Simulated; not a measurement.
## Simulated STM of 1T-SbSI, 2 layers, AB

What would an STM show on 1T-SbSI, 2 layers, AB at several biases?

Method: plane-wave DFT, PBE-D4, built-in PAW, in the first sound run; inputs show where later runs differ.

## (1) Starting point

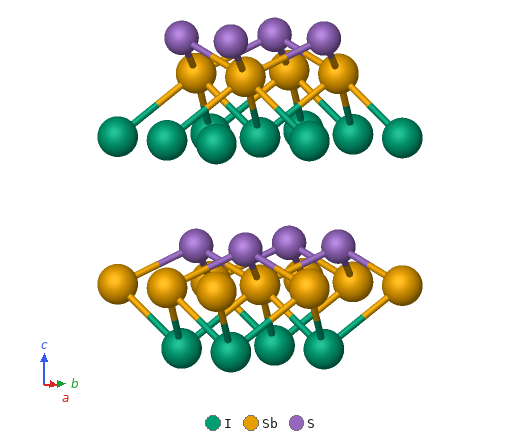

The cell as given, from the side, with the c axis up (iodine teal, antimony orange, sulfur purple). 2×2×1 cells are drawn. Bonds to atoms that aren't drawn are left out. Some periodic images of atoms are drawn too.

The cell holds 6 atoms: 2 I, 2 Sb and 2 S. Cell: a = 4.137 Å, b = 4.137 Å, c = 48.794 Å, α = 90.0°, β = 90.0°, γ = 120.0°. Vacuum lies along c.

## (2) Relaxation

The starting cell is a guess, so the in-plane lattice and the atoms are relaxed first, with the slab cut off from its images along the normal.

The input, input.yaml:

```yaml
crystal:
  lattice:
    - [4.137, 0.0, 0.0]
    - [-2.0685, 3.5827470955, 0.0]
    - [0.0, 0.0, 48.7938528992]
  atoms:
    - { symbol: I, position: [0.6666666667, 0.3333333333, 0.4088629779] }
    - { symbol: Sb, position: [0.0, 0.0, 0.4456730018] }
    - { symbol: S, position: [0.3333333333, 0.6666666667, 0.4677213439] }
    - { symbol: I, position: [0.0, 0.0, 0.5322786561] }
    - { symbol: Sb, position: [0.3333333333, 0.6666666667, 0.56908868] }
    - { symbol: S, position: [0.6666666667, 0.3333333333, 0.5911370221] }
  periodic: [true, true, false]
kpoints:
  mp_grid: { grid: [8, 8, 1] }
hamiltonian:
  xc: pbe
  dispersion: d4
scf:
  occupations: { method: fermi_dirac, width: 0.05 }
  convergence: { dr2_threshold: 1.0e-09 }
relax:
  f_tol: 0.015
  max_steps: 90
  cell: {}
output:
  write_potential: true
  write_density: true
  volumetric_format: npy
```

Command:

```bash
$ dft run input.yaml --threads 4 --pin off --max-ram 6144MiB --backend cpu --events-out ev --progress --plain --runs-dir out
```

Numbers of over 12 decimals in the logs are rounded to 6 here.

Output:

```text
Warning: relax.cell: scf.convergence.dr2_threshold = 1e-9 eV is looser than the 1.68077736501e-10 eV advised for a relaxation that steers and ends on the stress (1e-10 eV for each atom of the cell: 6, times the square of relax.cell.stress_2d_tol = 0.05 N/m over 18.9 Å (the atoms' height at the walk's start and 5 Å past either face), 2.646e-2 GPa, over a crystal's default 0.05). What an SCF threshold leaves in a stress goes as its square root, and in the free energy as the threshold itself, and one threshold admits the most on a small cell: [figures from the program's tests cut] Set scf.convergence.dr2_threshold to 1.68077736501e-10 eV or tighter. [rest of the remark cut]
Engine: dft, aarch64-unknown-linux-gnu
Pseudopotentials: kind: paw
Pseudopotential: I, paw, valence charge 17, recommended cutoff 420 eV (normal), I.paw
Pseudopotential: Sb, paw, valence charge 15, recommended cutoff 420 eV (normal), Sb.paw
Pseudopotential: S, paw, valence charge 6, recommended cutoff 420 eV (normal), S.paw
Functional definition: PBE
  parameter kappa = 0.804
  parameter beta = 0.066725
  exchange = pbe_x(kappa = kappa, mu = beta*pi^2/3)
  correlation = pbe_c(beta = beta)
Crystal: 6 atoms, lattice volume = 723.214 Å³
Basis set: ecut = 420 eV, 13939 PW (Γ), exchange–correlation on 60×60×720 points (8 copies of the dense FFT grid, shifted against one another)
Bands: 46, of which v1, the nominal top of the filled ones, is band 38 counted from 1 (37 counted from 0)
Symmetry: 6 space group operations
Space group: P3m1 (ITA 156), of the structure as read, at distance tolerance 9.0e-5 Å
k-points: 10 of 64 (time reversal used)
Non-local potential: I, projectors of the file, l = 0: 2, l = 1: 2, l = 2: 2, l = 3: 2
Non-local potential: Sb, projectors of the file, l = 0: 2, l = 1: 2, l = 2: 2, l = 3: 2
Non-local potential: S, projectors of the file, l = 0: 2, l = 1: 2, l = 2: 2
PAW form: soft (Blöchl's): semilocal exchange-correlation on the pseudo side does not see the compensation charge
PAW one-centre angular grid: I, 590 points (default); XC on 64 Gauss nodes
PAW one-centre angular grid: Sb, 590 points (default); XC on 64 Gauss nodes
PAW one-centre angular grid: S, 110 points (default); XC on 64 Gauss nodes
Initial density: superposition of atomic densities (neutral atoms: chi_scale 0, normalization atom), corrected by the library's trained network
Initial wavefunctions: pseudopotential atomic-orbital guess
Functional: x = pbe(κ = 0.804, μ = 0.219515), c = pbe(β = 0.066725)
SCF iter   1: F=—  HF=-29801.726521 eV  |F-HF|=—  |Δ(HF+E_count)|=         —  Δρ=1.05e-3  dr2=1.10e-1  ethr=1.77e-3  ⟨swp⟩=18.9  Hψ=3140  notcnv=0  defer=2
preconditioner: auto → Resta (q_TF=auto, 1.874 Å⁻¹)  ε∞=1.8  [insulator: Δε(μ)=0.862 eV  Ē_g=9.171 eV  σ=0.050 eV  W_gap=1.00  n_scr=94 (ndim 8)  ℏωp=8.3 eV  f_vac=0.742  D(μ)=0.00/eV (n_scr^D=0)  ε∞_Penn≈1.8  vacuum switching on, ρ_ref=6.1e-3 e/Å³]
SCF iter   2: F=—  HF=-29801.741578 eV  |F-HF|=—  |Δ(HF+E_count)|=   1.51e-2  Δρ=2.04e-3  dr2=3.60e-1  ethr=1.44e-4  ⟨swp⟩=5.2  Hψ=1097  notcnv=0  defer=18
preconditioner: auto → LDOS  [insulator: Δε(μ)=0.210 eV  Ē_g=9.158 eV  σ=0.050 eV  W_gap=0.64  n_scr=94 (ndim 8)  ℏωp=8.3 eV  f_vac=0.742  D(μ)=0.34/eV (n_scr^D=4)  ε∞_Penn≈1.8  β→1.0]
SCF iter   3: F=—  HF=-29801.720006 eV  |F-HF|=—  |Δ(HF+E_count)|=   2.16e-2  Δρ=1.01e-3  dr2=7.66e-2  ethr=1.44e-4  ⟨swp⟩=5.3  Hψ=867  notcnv=0  defer=18
SCF iter   4: F=—  HF=-29801.713845 eV  |F-HF|=—  |Δ(HF+E_count)|=   6.16e-3  Δρ=6.61e-4  dr2=3.20e-2  ethr=1.01e-4  ⟨swp⟩=4.0  Hψ=787  notcnv=0  defer=17
SCF iter   5: F=—  HF=-29801.710640 eV  |F-HF|=—  |Δ(HF+E_count)|=   3.21e-3  Δρ=1.90e-4  dr2=1.61e-3  ethr=4.20e-5  ⟨swp⟩=2.8  Hψ=629  notcnv=0  defer=17
SCF iter   6: F=—  HF=-29801.710499 eV  |F-HF|=—  |Δ(HF+E_count)|=   1.41e-4  Δρ=6.01e-5  dr2=1.03e-4  ethr=2.12e-6  ⟨swp⟩=3.0  Hψ=669  notcnv=0  defer=17
SCF iter   7: F=—  HF=-29801.710503 eV  |F-HF|=—  |Δ(HF+E_count)|=   3.81e-6  Δρ=2.34e-5  dr2=4.22e-6  ethr=1.35e-7  ⟨swp⟩=3.4  Hψ=839  notcnv=0  defer=17
SCF iter   8: F=—  HF=-29801.710481 eV  |F-HF|=—  |Δ(HF+E_count)|=   2.19e-5  Δρ=9.02e-6  dr2=5.30e-7  ethr=5.56e-9  ⟨swp⟩=2.9  Hψ=918  notcnv=0  defer=17
SCF iter   9: F=—  HF=-29801.710482 eV  |F-HF|=—  |Δ(HF+E_count)|=   4.95e-7  Δρ=2.79e-6  dr2=1.54e-7  ethr=6.98e-10  ⟨swp⟩=3.4  Hψ=947  notcnv=0  defer=17
SCF iter  10: F=—  HF=-29801.710482 eV  |F-HF|=—  |Δ(HF+E_count)|=   5.42e-8  Δρ=8.57e-7  dr2=1.05e-8  ethr=2.03e-10  ⟨swp⟩=3.0  Hψ=780  notcnv=0  defer=17
SCF iter  11: F=-29801.710482 eV  HF=-29801.710482 eV  |F-HF|=1.14e-9  |Δ(HF+E_count)|=   1.13e-8  Δρ=2.46e-7  dr2=5.46e-10  ethr=1.32e-12  ⟨swp⟩=11.2  Hψ=4031  notcnv=0
SCF 1 converged in 11 iterations: F = -29801.710482 eV  dr2 = 5.46e-10
  greatest PAW one-centre occupation: 0.999 electrons in one spin orbital (limit 2), on the I atom at site 3 (counted from 0), in its partial waves of l = 2
relax step   1: F+E_penalty+E_count = -29801.71048160 eV  Δ(F+E_penalty+E_count) = +0.000e0 eV  max|allowed force component| = 1.778e0 eV/Å  Δτ_max = 0.0000 Å  P = +4.535 N/m  Ω = 723.214 Å³  fix = [c, alpha, beta]  reactions: c +0.000 N/m  (11 SCF iters, accepted)
Crystal: 6 atoms, lattice volume = 727.541 Å³
Basis set: ecut = 420 eV, 14041 PW (Γ), exchange–correlation on 60×60×720 points (8 copies of the dense FFT grid, shifted against one another)
Initial density: handed on by an earlier stage of this run
Initial wavefunctions: those handed on with the density
iter 1 solved again at ethr=8.89e-4 eV; its pass at ethr=3.10e-3 eV (dr2=6.76e-1 eV) is discarded
SCF iter   1: F=—  HF=-29802.384853 eV  |F-HF|=—  |Δ(HF+E_count)|=         —  Δρ=3.58e-3  dr2=6.71e-1  ethr=8.89e-4  ⟨swp⟩=2.1  Hψ=3052  notcnv=0
preconditioner: auto → Resta (q_TF=auto, 1.872 Å⁻¹)  ε∞=1.9  [insulator: Δε(μ)=0.877 eV  Ē_g=8.816 eV  σ=0.050 eV  W_gap=1.00  n_scr=94 (ndim 8)  ℏωp=8.3 eV  f_vac=0.735  D(μ)=0.00/eV (n_scr^D=0)  ε∞_Penn≈1.9  vacuum switching on, ρ_ref=5.6e-3 e/Å³]
SCF iter   2: F=—  HF=-29802.596652 eV  |F-HF|=—  |Δ(HF+E_count)|=   2.12e-1  Δρ=5.90e-3  dr2=3.62e0  ethr=8.83e-4  ⟨swp⟩=5.8  Hψ=1249  notcnv=0  defer=13  recentre
SCF iter   3: F=—  HF=-29802.324206 eV  |F-HF|=—  |Δ(HF+E_count)|=   2.72e-1  Δρ=1.99e-3  dr2=8.48e-2  ethr=8.83e-4  ⟨swp⟩=4.2  Hψ=828  notcnv=0  defer=17
SCF iter   4: F=—  HF=-29802.314042 eV  |F-HF|=—  |Δ(HF+E_count)|=   1.02e-2  Δρ=6.10e-4  dr2=1.74e-2  ethr=1.12e-4  ⟨swp⟩=3.5  Hψ=847  notcnv=0  defer=17
[...]
SCF iter  11: F=—  HF=-29802.426158 eV  |F-HF|=—  |Δ(HF+E_count)|=   9.91e-9  Δρ=5.91e-7  dr2=2.95e-9  ethr=5.40e-11  ⟨swp⟩=3.1  Hψ=768  notcnv=0  defer=10
SCF iter  12: F=-29802.426158 eV  HF=-29802.426158 eV  |F-HF|=2.58e-10  |Δ(HF+E_count)|=   5.16e-9  Δρ=1.47e-7  dr2=3.62e-10  ethr=1.32e-12  ⟨swp⟩=11.8  Hψ=3256  notcnv=0
SCF 3 converged in 12 iterations: F = -29802.426158 eV  dr2 = 3.62e-10
relax step   3: F+E_penalty+E_count = -29802.42615822 eV  Δ(F+E_penalty+E_count) = -1.137e-1 eV  max|allowed force component| = 1.859e-1 eV/Å  Δτ_max = 0.1934 Å  P = -1.198 N/m  Ω = 706.936 Å³  energy of the carried Pulay correction = +5.953e-4 eV  fix = [c, alpha, beta]  reactions: c -0.000 N/m  (12 SCF iters, accepted)
[...]
relax step   4: F+E_penalty+E_count = -29802.47257480 eV  Δ(F+E_penalty+E_count) = -4.642e-2 eV  max|allowed force component| = 1.494e-1 eV/Å  Δτ_max = 0.1945 Å  P = -0.406 N/m  Ω = 685.260 Å³  energy of the carried Pulay correction = +1.409e-3 eV  fix = [c, alpha, beta]  reactions: c -0.000 N/m  (14 SCF iters, accepted)
[...]
relax step   5: F+E_penalty+E_count = -29802.47675955 eV  Δ(F+E_penalty+E_count) = -4.185e-3 eV  max|allowed force component| = 2.377e-2 eV/Å  Δτ_max = 0.0402 Å  P = -0.010 N/m  Ω = 682.529 Å³  energy of the carried Pulay correction = +1.514e-3 eV  fix = [c, alpha, beta]  reactions: c -0.000 N/m  (11 SCF iters, accepted)
[...]
relax step   6: F+E_penalty+E_count = -29802.47693012 eV  Δ(F+E_penalty+E_count) = -1.706e-4 eV  max|allowed force component| = 3.285e-3 eV/Å  Δτ_max = 0.0110 Å  P = +0.010 N/m  Ω = 682.451 Å³  energy of the carried Pulay correction = +1.517e-3 eV  fix = [c, alpha, beta]  reactions: c +0.000 N/m  (10 SCF iters, accepted)
Basis set: ecut = 420 eV, 13375 PW (Γ), exchange–correlation on 54×54×720 points (8 copies of the dense FFT grid, shifted against one another)
Initial wavefunctions: pseudopotential atomic-orbital guess (no wavefunctions were taken with the density)
iter 1 solved again at ethr=1.50e-6 eV; its pass at ethr=3.10e-3 eV (dr2=1.14e-3 eV) is discarded
SCF iter   1: F=—  HF=-29802.475456 eV  |F-HF|=—  |Δ(HF+E_count)|=         —  Δρ=2.38e-5  dr2=5.63e-7  ethr=1.50e-6  ⟨swp⟩=5.3  Hψ=4768  notcnv=0
eigensolver tolerance schedule: the retry pair's looser diagonalisation over-reported the residual by 2016.52 of it (diagonalisation noise at 36.63 of the residual, at the tolerance the schedule requests for it); recorded, not acted on — ethr = c·dr2/N_el stays at c = 1.0e-1
preconditioner: auto → Resta (q_TF=auto, 1.892 Å⁻¹)  ε∞=2.0  [insulator: Δε(μ)=1.281 eV  Ē_g=8.735 eV  σ=0.050 eV  W_gap=1.00  n_scr=82 (ndim 8)  ℏωp=8.5 eV  f_vac=0.719  D(μ)=0.00/eV (n_scr^D=0)  ε∞_Penn≈2.0  vacuum switching on, ρ_ref=5.5e-3 e/Å³]
SCF iter   2: F=—  HF=-29802.475488 eV  |F-HF|=—  |Δ(HF+E_count)|=   3.14e-5  Δρ=1.16e-5  dr2=2.13e-7  ethr=7.41e-10  ⟨swp⟩=4.9  Hψ=1416  notcnv=0
SCF iter   3: F=—  HF=-29802.475488 eV  |F-HF|=—  |Δ(HF+E_count)|=   4.59e-7  Δρ=5.22e-6  dr2=1.50e-6  ethr=2.80e-10  ⟨swp⟩=3.7  Hψ=1007  notcnv=0  recentre
SCF iter   4: F=—  HF=-29802.475488 eV  |F-HF|=—  |Δ(HF+E_count)|=   8.64e-8  Δρ=2.41e-6  dr2=4.95e-8  ethr=2.80e-10  ⟨swp⟩=2.2  Hψ=625  notcnv=0
SCF iter   5: F=—  HF=-29802.475488 eV  |F-HF|=—  |Δ(HF+E_count)|=   1.48e-8  Δρ=5.99e-7  dr2=1.82e-9  ethr=6.52e-11  ⟨swp⟩=2.2  Hψ=623  notcnv=0
SCF iter   6: F=—  HF=-29802.475488 eV  |F-HF|=—  |Δ(HF+E_count)|=  8.84e-10  Δρ=2.24e-7  dr2=1.22e-9  ethr=1.32e-12  ⟨swp⟩=16.9  Hψ=3625  notcnv=0
SCF iter   7: F=-29802.475488 eV  HF=-29802.475488 eV  |F-HF|=2.33e-10  |Δ(HF+E_count)|=  1.09e-10  Δρ=1.40e-7  dr2=3.56e-10  ethr=1.32e-12  ⟨swp⟩=8.7  Hψ=2323  notcnv=0
SCF 7 converged in 7 iterations: F = -29802.475488 eV  dr2 = 3.56e-10
relax step   7: F+E_penalty+E_count = -29802.47548813 eV  Δ(F+E_penalty+E_count) = +1.442e-3 eV  max|allowed force component| = 3.219e-3 eV/Å  Δτ_max = 0.0000 Å  P = +0.009 N/m  Ω = 682.451 Å³  fix = [c, alpha, beta]  reactions: c +0.000 N/m  stress off target by 8.92e-3 N/m on what of the cell is left free  SCF on the basis re-selected at this cell (its energy is not comparable with the rows above)  (7 SCF iters)
basis re-selected at this cell: Δ(F+E_penalty+E_count) = +1.442e-3 eV, ΔP = -0.001 N/m vs the last step (what re-selecting the basis moved, of the pressure what is left beyond the Pulay correction that the steps carried, after the strain that the cell walked since its last selection, with what the two solves' SCF thresholds leave and, on support functions, any second-order correction that the steps lacked; it is no measure of the basis error at this ecutwfc). The dense FFT grid was sized anew with the basis: this SCF ran on 27×27×360 points, the steps before it on 30×30×360, so part of this shift can come from that change (see relax.cell in the input reference). [rest of the remark cut]
SCF converged after 7 iterations
Free energy (F): -29802.475488 eV
Harris-Foulkes:  -29802.475488 eV  (|F-HF|=2.33e-10)
Internal energy: -29802.475488 eV  (E = F + TS)
E sigma→0 (E₀):  -29802.475488 eV
Entropy (-TS):   -0.000000 eV (-0.000 meV/atom)
Fermi energy:    -4.957007 eV
--- Per-component energies (eV) ---
  E_band       = -2094.560778
  E_kinetic    = 1000.587412
  E_local      = -309491.735193  (includes V_loc(G=0)·N_el)
  E_nonlocal   = 596.513709
  E_hartree    = 154121.905593
  E_xc         = -726.103063
  E_vxc        = -622.573231  (∫ρ·V_xc dr)
  E_paw        = -19977.818482  (= ΣΔE_a)
  E_vpaw       = -1821.159847  (= ΣTr[D̂ρ^β])
  E_aug_tail   = -0.000024  (compensation charges beyond the density's cutoff)
  E_ewald      = 144676.201336
  E_disp       = -2.026775  (pairwise vdW)
  E_smearing   = -0.000000  (= −TS)
  E_closure    = 0.000000  (closes the sum)
  Σ components = -29802.475488   (vs F -29802.475488, Δ=0.00e0)
--- Forces (eV/Å), atoms counted from 1 ---
  atom   1  I      0.00000000     0.00000000    -0.00034098
  atom   2  Sb    -0.00000000     0.00000000    -0.00306004
  atom   3  S      0.00000000     0.00000000     0.00092824
  atom   4  I      0.00000000     0.00000000     0.00321886
  atom   5  Sb     0.00000000     0.00000000    -0.00269899
  atom   6  S      0.00000000     0.00000000     0.00195267
  max |Σ_I F_I| component: 2.49e-7 eV/Å
--- 2D stress c σ (N/m, compression-positive) ---
        0.008918       0.000000      -0.000000
       -0.000000       0.008918      -0.000000
       -0.000000      -0.000000       0.000000
  P = ½ c Tr σ = 0.0089 N/m
--- Band table (eV; the first three rows and the last of 10) ---
  k-point 0: bands = [... 34 lower, -6.5218, -6.2410, -6.2410, -6.1392, -4.3627, -3.8957, -3.6513, -3.6513, ... 4 higher]
  k-point 1: bands = [... 34 lower, -6.5943, -6.3055, -6.0257, -5.7443, -4.1631, -3.8269, -3.4017, -3.4004, ... 4 higher]
  k-point 2: bands = [... 34 lower, -6.7961, -6.4918, -6.2522, -5.9128, -4.0346, -3.6037, -2.9365, -2.6834, ... 4 higher]
  k-point 9: bands = [... 34 lower, -7.4301, -7.3033, -6.4059, -6.0049, -2.9600, -2.8841, -2.4858, -2.4650, ... 4 higher]
  the weakly bound empty levels are not read free of the cell's end (no_gap_told)
--- Relaxed structure (6 steps of the walk, 6 accepted, 1 SCFs on fresh bases) ---
  F+E_penalty+E_count = -29802.47548813 eV   max|allowed force component| = 3.219e-3 eV/Å   (the final SCF, on the basis selected at the relaxed cell)
  cell:  # Å, volume = 682.4507 Å³
    - [4.018720, -8.75447247168189e-18, 0]
    - [-2.009360, 3.480314, 0]
    - [0, 0, 48.7938528992]
  atoms:
    - { symbol: I, position: [0.666667, 0.333333, 0.396674] }
    - { symbol: Sb, position: [4.414003573976705e-18, 0, 0.440617] }
    - { symbol: S, position: [0.333333, 0.666667, 0.467893] }
    - { symbol: I, position: [7.166164877590139e-19, 0, 0.531458] }
    - { symbol: Sb, position: [0.333333, 0.666667, 0.575412] }
    - { symbol: S, position: [0.666667, 0.333333, 0.602709] }
```

It took 59 s on 4 threads of Arm Neoverse V2, shared host; peak memory 1.3 GiB.

Step by step:

```csv
step,energy less that of the first step (eV),largest force component (eV/Å),volume (Å³)
1,0.0000,1.7784,723.21
2,-0.6020,0.4508,727.54
3,-0.7157,0.1859,706.94
4,-0.7621,0.1494,685.26
5,-0.7663,0.0238,682.53
6,-0.7664,0.0033,682.45
7*,-0.7650,0.0032,682.45
```

Relaxation steps marked * repeat the geometry before them on a plane-wave basis chosen anew for their cell, so energy and pressure can jump there.

The run keeps the 6 symmetry operations that it works with, so distortions that break them were not tested.

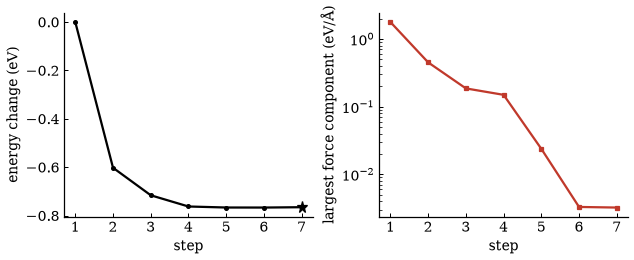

Energy and largest force along the relaxation. Stars mark steps on a basis chosen anew.

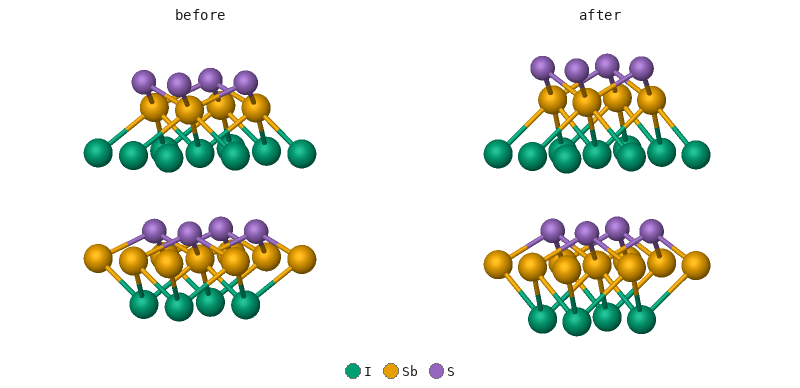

The structure before and after the relaxation, drawn at the same scale. Bonds to atoms that aren't drawn are left out.

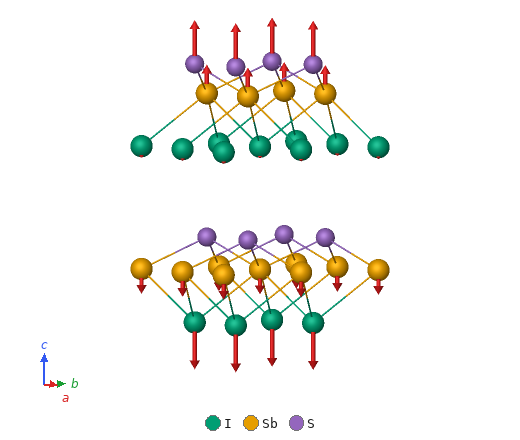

Displacements in the relaxation, exaggerated, measured against the changing cell; the longest in the cell stands for 0.59 Å. Bonds to atoms that aren't drawn are left out. 2×2×1 cells are drawn. Some periodic images of atoms are drawn too.

```csv
cell as run,before,after,change
a (Å),4.137,4.019,-2.9 %
b (Å),4.137,4.019,-2.9 %
```

The atoms that moved most (Å, along periodic axes as changes of fractional coordinates times the final cell, across vacuum about the mean position):

```csv
atom,dx,dy,dz,length
I1,0.000,0.000,-0.595,0.595
S6,0.000,0.000,0.565,0.565
Sb5,0.000,0.000,0.309,0.309
Sb2,0.000,0.000,-0.247,0.247
I4,0.000,0.000,-0.040,0.040
S3,0.000,0.000,0.008,0.008
```

The relaxed structure:

```xyz
6
Lattice="4.0187 0.0000 0.0000 -2.0094 3.4803 0.0000 0.0000 0.0000 48.7939" Properties=species:S:1:pos:R:3
I     2.0094    1.1601   19.3552
Sb    0.0000    0.0000   21.4994
S     0.0000    2.3202   22.8303
I     0.0000    0.0000   25.9319
Sb    0.0000    2.3202   28.0766
S     2.0094    1.1601   29.4085
```

The lattice constant a goes from 4.137 to 4.019 Å.

[end of part 1 of 3]

[Logs are printed without paths, hosts, clocks, repeated set-up lines and the standing remarks that a program may print on its own settings, such as how far it seeks lower states.]

[Hosts, paths, dates, database ids (printed as entryN), source tags and the programs' standing remarks are cut or masked in the printed files.]
